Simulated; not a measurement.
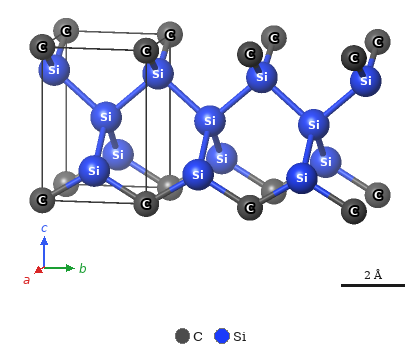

*The input geometry (ball-and-stick view of the cell of the calculation, repeated 1 × 3 × 1, seen slightly off an axis).*

## Run report: Si3C, single-point calculation

System: Si3C (4 atoms in the cell).
Method: DFT, PBE, dispersion d2, plane waves, PAW.

The structure was built on a prototype by a generator. The geometry comes from this level: r2SCAN.

The input
```yaml
crystal:
  lattice:
    - [3.4318102017, 0.0, 0.0]
    - [0.0, 3.4318102017, 0.0]
    - [0.0, 0.0, 5.0004336163]
  atoms:
    - { symbol: C, position: [0.0, 0.0, 0.0] }
    - { symbol: Si, position: [0.0, 0.5, 0.2031984776] }
    - { symbol: Si, position: [0.5, 0.5, 0.5] }
    - { symbol: Si, position: [0.5, 0.0, 0.7968015224] }
kpoints:
  mp_grid: { grid: [6, 6, 4] }
hamiltonian:
  xc: pbe
  dispersion: d2
scf:
  occupations: { method: fermi_dirac, width: 0.02 }
  n_extra_bands: 5
output:
  forces: true
  stress: true
  eigenvalues: true
```

Machine: 4 CPU threads, shared host.

Run as:
```bash
dft run input.yaml --threads 4 --pin off --max-ram 3686MiB --backend cpu --events-out ev --progress --plain --runs-dir out
```

Output
```
Error: YAML parse error: error: line 15 column 15: hamiltonian.dispersion: `d2` is not `none`, `rvv10`, `d3bj`, `d3bjatm`, `d4` or a map `{method: …, s8: …, a1: …, a2_bohr: …}` (numbers without units, a2 in bohr) or `{method: …, functional: …}`
  --> <input>:15:15
   |
13 | hamiltonian:
14 |   xc: pbe
15 |   dispersion: d2
   |               ^ hamiltonian.dispersion: `d2` is not `none`, `rvv10`, `d3bj`, `d3bjatm`, `d4` or a map `{method: …, s8: …, a1: …, a2_bohr: …}` (numbers without units, a2 in bohr) or `{method: …, functional: …}`
16 | scf:
17 |   occupations: { method: fermi_dirac, width: 0.02 }
   |
```

Outcome

- outcome: refused by the program
- space group (tolerance 0.01 Å): P-4m2 (115)

Some settings of this run were drawn to be unusual or wrong. The program refused the input: “YAML parse error: error: line 15 column 15: hamiltonian.dispersion: `d2` is not `none`, `rvv10`, `d3bj`, `d3bjatm`, `d4` or a map `{method: …, s8: …, a1: …, a2_bohr: …}` (numbers without units, a2 in bohr) or `{method: …, functional: …}` --> <input>:15:15 | 13 | hamiltonian: 14 | xc: pbe 15 | dispersion: d2 | ^ …”

Cost: the run behind this (4 atoms in its input) lasted 0.02 s of wall time on 4 threads (processor not recorded). The program was a development build.
